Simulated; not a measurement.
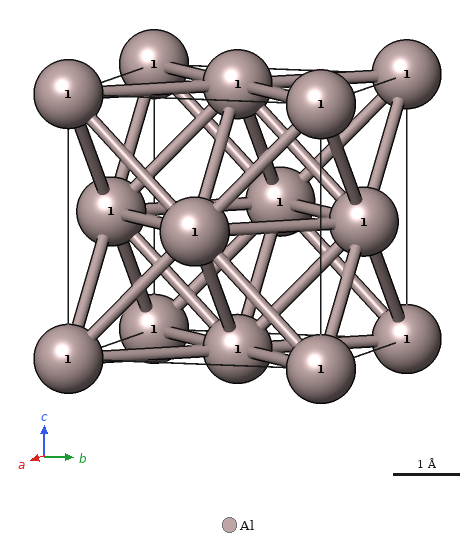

Figure 1. The input geometry (ball-and-stick view of the cell 4 times as large as that of the calculation, set on its symmetry axes, seen slightly off an axis; atoms are numbered from 1 in the order of the input). An atom can appear more than once, as a periodic image. Near neighbours in the periodic cell (some may lie outside the picture): Al has 12 Al at 2.86 Å.

**Al: single-point calculation**

The run: single-point calculation of Al (1 atom in the cell). Method and program: DFT r2SCAN, scalar-relativistic, plane waves, PAW, no spin polarisation.

Figures and captions count atoms from 1; the log counts them from 0 in places.

**Input file**
```yaml
crystal:
  lattice:
    - [0.0, 2.0249987299, 2.0249987299]
    - [2.0249987299, 0.0, 2.0249987299]
    - [2.0249987299, 2.0249987299, 0.0]
  atoms:
    - { symbol: Al, position: [0.0, 0.0, 0.0] }
basis:
  ecutwfc: 500
  ecutrho_ratio: 4
kpoints:
  mp_grid: { grid: [14, 14, 14] }
hamiltonian:
  xc: r2scan
scf:
  occupations: { method: gaussian, width: 0.05 }
output:
  forces: true
  stress: true
  eigenvalues: true
```

Machine: 4 threads of Arm Neoverse V1, 24 GiB of memory available, shared host.

Command:
```bash
dft run input.yaml --threads 4 --pin off --max-ram 9216MiB --backend cpu --events-out ev --progress --plain --runs-dir out
```

**Output**
```
Engine: dft, aarch64-unknown-linux-gnu
Pseudopotentials: kind: paw
Pseudopotential: Al, paw, valence charge 3, recommended cutoff 500 eV (meta_gga), Al.paw
Functional definition: r2SCAN
  parameter k0 = 0.174
  parameter k1 = 0.065
  parameter a1 = 4.9479
  exchange = r2scan_x(k0 = k0, k1 = k1, a1 = a1)
  correlation = r2scan_c
Crystal: 1 atoms, lattice volume = 16.608 Å³
Basis set: ecut = 500 eV, 411 PW (Γ), exchange–correlation on 96×96×96 points (64 copies of the dense FFT grid, shifted against one another)
Bands: 6, of which v1, the nominal top of the filled ones, is band 2 counted from 1 (1 counted from 0)
Symmetry: 48 space group operations
Space group: Fm-3m (ITA 225), of the structure as read, at distance tolerance 2.6e-5 Å
k-points: 104 of 2744
Non-local potential: Al, projectors of the file, l = 0: 2, l = 1: 2, l = 2: 1
PAW form: soft (Blöchl's): semilocal exchange-correlation on the pseudo side does not see the compensation charge
PAW frozen core: Al, regenerated for the run's functional (the file was generated under x = pbe(κ = 0.804, μ = 0.2195149727645171), c = pbe(β = 0.06672455060314922))
PAW one-centre angular grid: Al, 302 points (default); XC on 160 Gauss nodes
Initial density: superposition of atomic densities (neutral atoms: chi_scale 0, normalization atom), corrected by the library's trained network
Initial wavefunctions: pseudopotential atomic-orbital guess
Functional: x = r2scan, c = r2scan; τ floored in thin density (d = 2e-4 eV/Å³)
SCF iter   1: F=—  HF=-540.388514 eV  |F-HF|=—  |Δ(HF+E_count)|=         —  Δρ=3.65e-3  dr2=2.56e-3  dr2_τ=4.18e-3  ethr=1.77e-3  ⟨swp⟩=4.8  Hψ=5545  notcnv=0
preconditioner: auto → none  [metal: Δε(μ)=0.047 eV  Ē_g=14.043 eV  σ=0.050 eV  W_gap=0.42  n_scr=0 (ndim 8)  ℏωp=15.8 eV  f_vac=0.000  D(μ)=0.43/eV (n_scr^D=0)]
SCF iter   2: F=—  HF=-540.396650 eV  |F-HF|=—  |Δ(HF+E_count)|=   8.14e-3  Δρ=2.43e-3  dr2=1.12e-3  dr2_τ=2.85e-6  ethr=8.53e-5  ⟨swp⟩=2.4  Hψ=2030  notcnv=0  defer=55
SCF iter   3: F=—  HF=-540.396595 eV  |F-HF|=—  |Δ(HF+E_count)|=   5.44e-5  Δρ=1.04e-3  dr2=1.92e-4  dr2_τ=5.89e-7  ethr=3.73e-5  ⟨swp⟩=1.1  Hψ=578  notcnv=0  defer=55
SCF iter   4: F=—  HF=-540.396587 eV  |F-HF|=—  |Δ(HF+E_count)|=   8.67e-6  Δρ=3.24e-4  dr2=1.78e-5  dr2_τ=2.38e-8  ethr=6.40e-6  ⟨swp⟩=1.0  Hψ=569  notcnv=0  defer=55
SCF iter   5: F=—  HF=-540.396587 eV  |F-HF|=—  |Δ(HF+E_count)|=   2.14e-7  Δρ=6.00e-5  dr2=6.01e-7  dr2_τ=6.86e-10  ethr=5.95e-7  ⟨swp⟩=1.0  Hψ=569  notcnv=0  defer=55
SCF iter   6: F=-540.396587 eV  HF=-540.396587 eV  |F-HF|=1.12e-9  |Δ(HF+E_count)|=   4.86e-8  Δρ=7.31e-6  dr2=9.01e-9  dr2_τ=1.20e-11  ethr=3.33e-9  ⟨swp⟩=5.8  Hψ=3211  notcnv=0
SCF 1 converged in 6 iterations: F = -540.396587 eV  dr2 = 9.01e-9
  greatest PAW one-centre occupation: 0.432 electrons in one spin orbital (limit 2), on the Al atom at site 0 (counted from 0), in its partial waves of l = 0
```

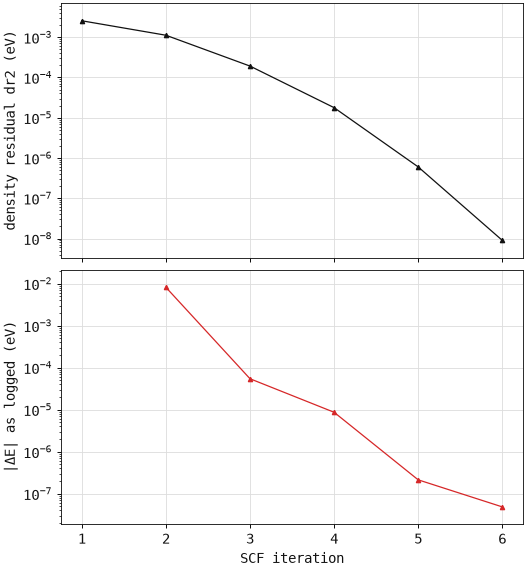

Figure 2. Convergence of the self-consistent field: density residual dr2 and size of the energy change against the SCF iteration. The residual falls at every step.

```
SCF converged after 6 iterations
Free energy (F): -540.396587 eV
Harris-Foulkes:  -540.396587 eV  (|F-HF|=1.12e-9)
Internal energy: -540.396010 eV  (E = F + TS)
E sigma→0 (E₀):  -540.396298 eV
Entropy (-TS):   -0.000577 eV (-0.577 meV/atom)
Fermi energy:    7.883022 eV
--- Per-component energies (eV) ---
  E_band       = 9.642913
  E_kinetic    = 22.874993
  E_local      = 10.201767  (includes V_loc(G=0)·N_el)
  E_nonlocal   = 9.480289
  E_hartree    = 0.112897
  E_xc         = -36.613253
  E_vxc        = -31.021319  (∫ρ·V_xc dr)
  E_paw        = -473.036560  (= ΣΔE_a)
  E_vpaw       = -3.337473  (= ΣTr[D̂ρ^β])
  E_aug_tail   = -0.000001  (compensation charges beyond the density's cutoff)
  E_vtau       = 1.218866  (kinetic-family band-sum trace: ∫τ·v_τ [+ j·A + Jᵃ·Aᵃ] dr)
  E_ewald      = -73.356033
  E_core_change = -0.060108  (= ΣΔE_core)
  E_smearing   = -0.000577  (= −TS)
  E_closure    = 0.000000  (closes the sum)
  Σ components = -540.396587   (vs F -540.396587, Δ=0.00e0)
--- Forces (eV/Å), atoms counted from 1 ---
  atom   1  Al    -0.00000000     0.00000000    -0.00000000
  max |Σ_I F_I| component: 1.93e-34 eV/Å
--- Stress (GPa, compression-positive) ---
       -3.820282      -0.000000      -0.000000
        0.000000      -3.820282       0.000000
       -0.000000       0.000000      -3.820282
  P = ⅓ Tr σ = -3.8203 GPa (-38.203 kbar)
--- Band table (eV; the first three rows and the last of 104) ---
  k-point 0: bands = ["-3.8851", "21.1546", "21.1546", "21.1546", "23.0554", "23.0554"]
  k-point 1: bands = ["-3.7384", "18.9806", "20.7387", "20.7387", "23.6274", "23.6988"]
  k-point 2: bands = ["-3.2992", "15.9454", "20.1123", "20.1123", "23.4969", "24.8663"]
  k-point 103: bands = ["6.3786", "7.6424", "7.7445", "9.6778", "22.7972", "24.5195"]
```

**Key numbers**

```tsv
quantity	value
outcome	converged
space group (tolerance 0.01 Å)	Fm-3m (225)
electrons treated	3
free energy	−540.3966 eV
Fermi energy	7.883 eV
gap on the k-point mesh	none (metallic)
pressure	−3.82 GPa
largest force (length of the vector)	under 0.001 eV/Å
wall time	0.76 s (CPU time 2.3 s)
peak memory	0.31 GiB
```
